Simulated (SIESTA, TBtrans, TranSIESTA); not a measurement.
# Transport through 7 atomic layers of Ge(001) between NiSi2(001) leads (relaxed at zero bias, lead layers held), part 4 of 4

Aim: how much does the transmission of 7 atomic layers of Ge(001) between NiSi2(001) leads (relaxed at zero bias, lead layers held) hang on the level of theory, and what does each level cost? The current runs along the third cell vector; the first and last atoms are layers of the leads.

SIESTA 5.4.2, TranSIESTA 5.4.2 and TBtrans 5.4.2; PBE, numerical atomic orbitals (DZP), PseudoDojo norm-conserving files converted to PSML; other levels are named step by step (the session's first sound run).

So far, conductance of the junction (G₀): step 5 (transmission at zero bias) 0.175; step 7 (case periodic cell) 0.175; step 9 (case basis SZP, periodic cell) 0.173; step 11 (LDA PseudoDojo norm-conserving, case functional LDA, periodic …) 0.175.

### 13. T(E) at 0 V

This step: PBE, numerical atomic orbitals (DZP), PseudoDojo norm-conserving files converted to PSML; Hamiltonian of the periodic cell between leads' self-energies (TBtrans 5.4.2).

TBT.fdf reads:

```
TS.Voltage 0 eV
TBT.HS DEV.TSHS
%block TBT.k
  28 0 0 0.0
  0 28 0 0.0
  0 0 1 0.0
%endblock TBT.k
%block TBT.Contour.line
  from -0.62 eV to 0.62 eV
  delta 0.04 eV
  method mid-rule
%endblock TBT.Contour.line
TBT.T.Bulk true
TBT.DOS.Gf true
TBT.T.Eig 0
TBT.Elecs.Eta 0.0001 eV
%include DEV.fdf
```

Run with:

```console
> OMP_NUM_THREADS=1 mpirun -n 8 tbtrans TBT.fdf > dense.tbt0.out
```

Output:

```text
[set-up: chosen lines alone; mixer, timer, moment and ruler lines and repeats of a warning are left out throughout]
                           *  WELCOME TO TBtrans  *
reinit: Reading from file TBT.fdf
reinit: System Label: DEV
tbt: Number of transport k-points = 394
tbt: Electronic temperature (reference)             =  300.0000 K
tbt: No applied bias
tbt:           >> Electrodes <<
tbt: >> Left
tbt:   Chemical shift                               =    0.000000 eV
tbt:   Electronic temperature                       =  300.000000 K
[...]
tbt:   Electronic temperature                       =  300.000000 K
tbt:   Electrode self-energy imaginary Eta          =  0.1000E-03 eV
ts:              >> TBtrans contour <<
 Left principal cell is perfect!
 Right principal cell is perfect!
Region (21): [A]-device
  [ 13 -- 33 ]
  [ 1 -- 12 ]
  [ 13 -- 19 ]
  [ 34 -- 45 ]
  [ 26 -- 33 ]
Region (4): [TRI] device region
tbt: [memory] sum of electrode and sparse: 26.381 MB
tbt: Estimated file size of DEV.TBT.nc: 32.402 MB
[...]
Currents (ensure entire Fermi function window):
Left -> Right, V [V] / I [A]:  0.00000     V /  0.00000     A
Left -> Right, V [V] / P [W]:  0.00000     V /  0.00000     W
```

Wall time 11 min (8 MPI ranks of Arm Neoverse V2, shared host); peak memory 0.58 GiB.

One spin. Transmission against energy, zero at the Fermi level:

```
energy (eV)  transmission
     -0.600         0.232
     -0.480         0.215
     -0.320         0.156
     -0.200         0.188
     -0.160         0.210
     -0.080         0.191
      0.000         0.189
      0.080         0.184
      0.200         0.180
      0.240         0.191
      0.320         0.186
      0.480         0.204
      0.560         0.227
      0.600         0.220
```

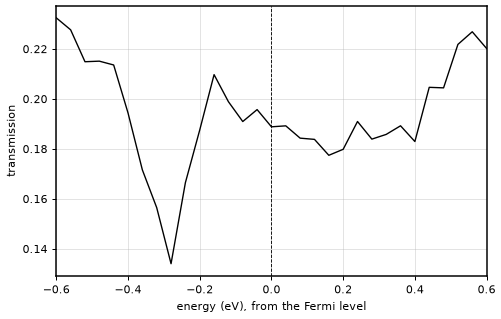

Transmission against energy.

The conductance is 0.190 G0, 8.6 % over that of the case PBE, DZP. Per area that is a resistance of 0.0100 Ω µm², or 8.19 fΩ m² once the contact resistance of the lead's 1.037 channels (thermal mean) is taken off.

### 14. The ladder of levels

This step: transmission of one junction over levels of basis, functional and code, with cost (SIESTA post-processed).

The levels are set side by side. They share one geometry, unless a row names other leads, so they differ by the settings that each row names.

Times from shared hosts. The runs:

```csv
level,program,"T at E_F, sum over listed spins",conductance (G0),r.m.s. of T(E) from the first row,"core-minutes, all zero-bias steps"
"PBE, DZP",TBtrans,0.1637,0.1754,0,215.9
periodic cell,TBtrans,0.1624,0.1747,0.01559,79.06
"basis SZP, periodic cell",TBtrans,0.1799,0.1725,0.01883,33.37
"functional LDA, periodic cell",TBtrans,0.1687,0.1754,0.02282,81.86
"periodic cell, transverse k mesh 28×28",TBtrans,0.1888,0.1904,0.01466,142.7
```

1e-10 stands for smaller values and for energies where a level's lead has no channel. Transmission against energy, zero at the Fermi level:

```csv
energy (eV),"PBE, DZP",periodic cell,"basis SZP, periodic cell","functional LDA, periodic cell","periodic cell, transverse k mesh …"
-0.600,0.273,0.239,0.225,0.257,0.232
-0.440,0.202,0.201,0.193,0.209,0.214
-0.280,0.122,0.123,0.130,0.148,0.134
-0.160,0.227,0.262,0.230,0.245,0.210
0.000,0.164,0.162,0.180,0.169,0.189
0.160,0.197,0.196,0.184,0.202,0.177
0.280,0.171,0.178,0.168,0.195,0.184
0.360,0.202,0.203,0.214,0.214,0.189
0.440,0.201,0.208,0.213,0.205,0.205
0.520,0.227,0.215,0.221,0.224,0.222
0.600,0.220,0.233,0.204,0.256,0.220
```

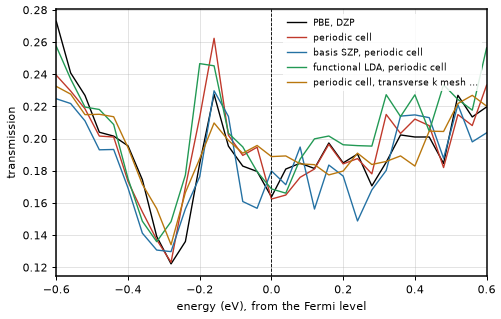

Transmission against energy.

### 15. What came out

| Quantity | Value |
| --- | --- |
| conductance, PBE, DZP | 0.175 G₀ |
| conductance, periodic cell | 0.175 G₀ |
| conductance, basis SZP, periodic cell | 0.173 G₀ |
| conductance, functional LDA, periodic cell | 0.175 G₀ |
| conductance, periodic cell, transverse k mesh 28×28 | 0.190 G₀ |
| largest force component left on a free atom in the relaxation shown, at its settings | 0.0727 eV/Å |

What this shows: The conductance is 0.175 G0 by PBE, DZP and spans 0.173 (basis SZP, periodic cell) to 0.190 G0 (periodic cell, transverse k mesh 28×28) over the 5 levels of the ladder counted here; side tests aren't counted. So the choice hardly matters here. In the case PBE, DZP the junction passes 18 % of what the lead's channels allow. Among rungs that give a conductance the cost spans 33 to 216 core-minutes on shared hosts, where costs within about 30 % count as alike and the number of cycles enters too; among the ladder's rungs the cheapest within 10 % of the conductance by PBE, DZP is basis SZP, periodic cell, a match at the Fermi level that need not hold over the whole curve. In the case basis SZP, periodic cell T(E) doesn't run one way near the Fermi level; it lies from 0.16 to 0.19 within 0.08 eV. T(E) is not on one transverse mesh throughout (14×14 and 28×28), so differences between cases hold the meshes' errors too. TranSIESTA warns that the electrodes have fewer than the 20 k-points along the current that it recommends. The first level has open boundaries; rungs on a periodic cell are best compared with each other, since against an open run the change of boundary enters too. The barrier is strained to the lead's lattice, with one termination and registry; semilocal functionals give it too small a gap. Of the session's 17 records, 4 are not shown: repeated electrode runs and relaxations, cycles of the same form as earlier ones, some side tests of settings, or summaries that rest on unsound runs.

[Logs are printed without paths, hosts, clocks, repeated set-up lines and the standing remarks that a program may print on its own settings, such as how far it seeks lower states.]

[Hosts, paths, dates, database ids (printed as entryN), source tags and the programs' standing remarks are cut or masked in the printed files.]

[The hand estimate by Mott's formula is printed only where it lies within 25 % of the full integral.]
